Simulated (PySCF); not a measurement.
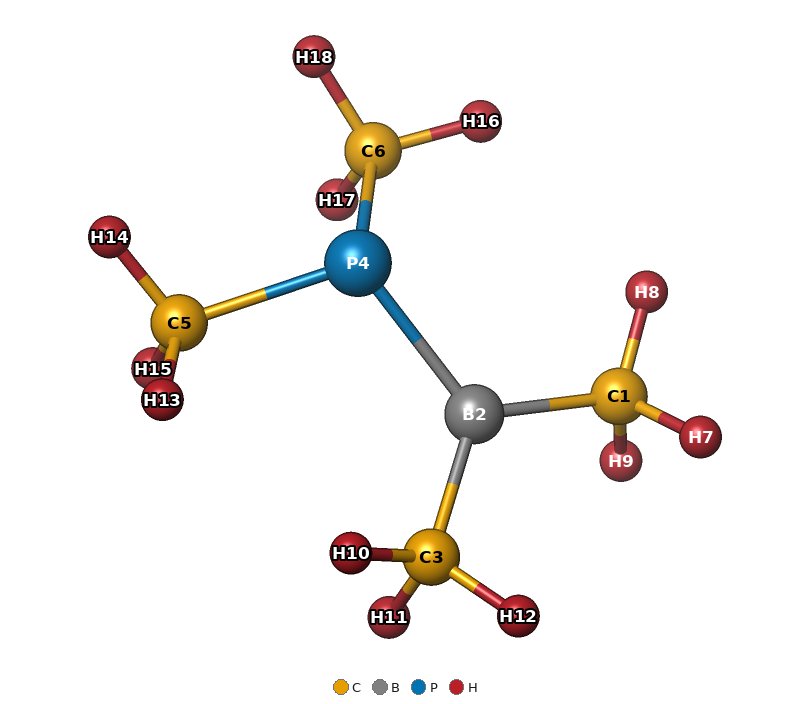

Computed geometry: PBE0-D3(BJ)/def2-SVP optimisation. No frequency run is at hand to confirm it as a minimum. Method: B3LYP/pcJ-1 indirect spin-spin coupling, non-relativistic, gas phase (PySCF 2.14.0). Isotopes: 11B, 13C, 1H, 31P.

Give the spin–spin coupling constants of these pairs, with the number of bonds between them: C1/B2, B2/C3, B2/P4, P4/C6, C1/P4, B2/H7, B2/H10, C3/P4, P4/H16, P4/H13, P4/H14, B2/H14, P4/H10.

```json
{"pair": "C1, B2", "bonds apart": "1", "J (Hz)": "52.8"}
{"pair": "B2, C3", "bonds apart": "1", "J (Hz)": "52.8"}
{"pair": "B2, P4", "bonds apart": "1", "J (Hz)": "59.6"}
{"pair": "P4, C6", "bonds apart": "1", "J (Hz)": "−17.1"}
{"pair": "C1, P4", "bonds apart": "2", "J (Hz)": "13.0"}
{"pair": "B2, H7", "bonds apart": "2", "J (Hz)": "−5.6"}
{"pair": "B2, H10", "bonds apart": "2", "J (Hz)": "−4.7"}
{"pair": "C3, P4", "bonds apart": "2", "J (Hz)": "12.8"}
{"pair": "P4, H16", "bonds apart": "2", "J (Hz)": "8.6"}
{"pair": "P4, H13", "bonds apart": "2", "J (Hz)": "9.7"}
{"pair": "P4, H14", "bonds apart": "2", "J (Hz)": "11.8"}
{"pair": "B2, H14", "bonds apart": "3", "J (Hz)": "8.1"}
{"pair": "P4, H10", "bonds apart": "3", "J (Hz)": "19.7"}
```

Timing: the B3LYP/pcJ-1 indirect spin-spin coupling run behind this (18 atoms in its input) took 77 s on one thread of Arm Neoverse V2, with a peak memory of 1.2 GiB. The host was shared with other jobs, which can slow a run.
